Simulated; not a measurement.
**Single-point calculation of Si₂NH₆F (charge +1)**

The run: single-point calculation of Si₂NH₆F, charge +1, multiplicity 2. Method and program: B3LYP/def2-SVP, UKS.

The geometry was optimised with r2SCAN/def2-SVP.

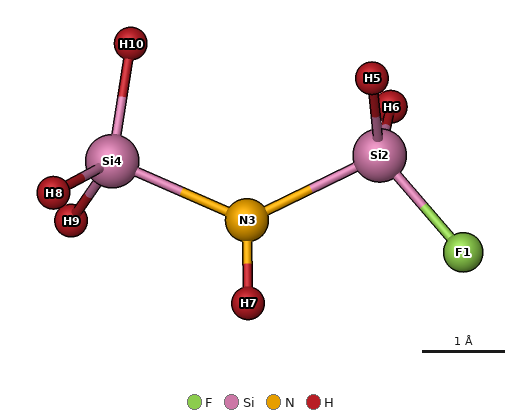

**Figure 1.** The structure (ball-and-stick view, seen on its broad side; atoms are numbered from 1 in the order of the input). Bond lengths as drawn: F–Si 1.60 Å, H–N 1.03 Å, H–Si 1.48 to 1.49 Å and N–Si 1.82 to 1.83 Å.

**Input file**
```yaml
crystal:
  periodic: [false, false, false]
  atoms:
    - {symbol: F, position_ang: [-0.455966, 1.520315, -2.382389]}
    - {symbol: Si, position_ang: [-0.511099, 1.369528, -0.792852]}
    - {symbol: N, position_ang: [0.136684, -0.298490, -0.463583]}
    - {symbol: Si, position_ang: [0.380696, -1.175358, 1.121594]}
    - {symbol: H, position_ang: [0.437365, 2.265418, -0.088583]}
    - {symbol: H, position_ang: [-1.893609, 1.325506, -0.258905]}
    - {symbol: H, position_ang: [0.409948, -0.832053, -1.306246]}
    - {symbol: H, position_ang: [1.840144, -1.475515, 1.113941]}
    - {symbol: H, position_ang: [-0.444430, -2.404387, 0.953596]}
    - {symbol: H, position_ang: [-0.074433, -0.234564, 2.166727]}
basis:
  gaussian: {orbitals: def2-SVP}
total_charge: 1
magnetization: {spin_polarized: true, initial_magnetization: 1}
hamiltonian: {xc: {name: B3LYP}}
```

Launch command:
```bash
dft run run.yaml --threads 1 --pin off --max-ram 3480MiB --events-out events.jsonl --progress --plain --runs-dir runs
```

**What the program printed**
```
Functional definition: B3LYP
  name "B3LYP"
  parameter a0 = 0.2
  parameter ax = 0.72
  parameter ac = 0.81
  exchange = (1 - a0 - ax)*slater_x + ax*b88_x + a0*exact_x
  correlation = (1 - ac)*vwn_rpa_c + ac*lyp_c
909 factors; integrals over basis functions are off by at most 1.2e-3 eV
mean field evaluation 1: about -20029.2540 eV, gradient 6.3e1 eV
mean field evaluation 2: about -19964.1137 eV, gradient 1.2e2 eV
mean field evaluation 4: about -20044.7325 eV, gradient 1.6e1 eV
mean field evaluation 8: about -20046.0215 eV, gradient 6.8e-1 eV
mean field evaluation 16: about -20046.0672 eV, gradient 7.0e-4 eV
mean field -20046.06723281 eV, -736.6793830933 hartree, gradient 3.5e-5 eV, S^2 0.755271; 0 other end points of the search recorded, 0 dependent functions left out
reference -20046.06747798 eV, -736.6793921030 hartree; 25, 24 occupied and 69, 70 virtual orbitals, 909 factors
Total energy: -20046.06747798 eV, -736.6793921030 hartree
```

**Key numbers**

| quantity | value |
| --- | --- |
| outcome | converged |
| total energy | −736.679392 hartree |
| basis functions | 94 |
| ⟨S²⟩ | 0.755 |
| SCF solution under orbital rotations | stable |
| hardware | 1 thread of Intel Xeon @ 2.90GHz (Ice Lake), 32 GiB of memory available, shared host |
| wall time | 4.2 s |
| peak memory | 0.25 GiB |
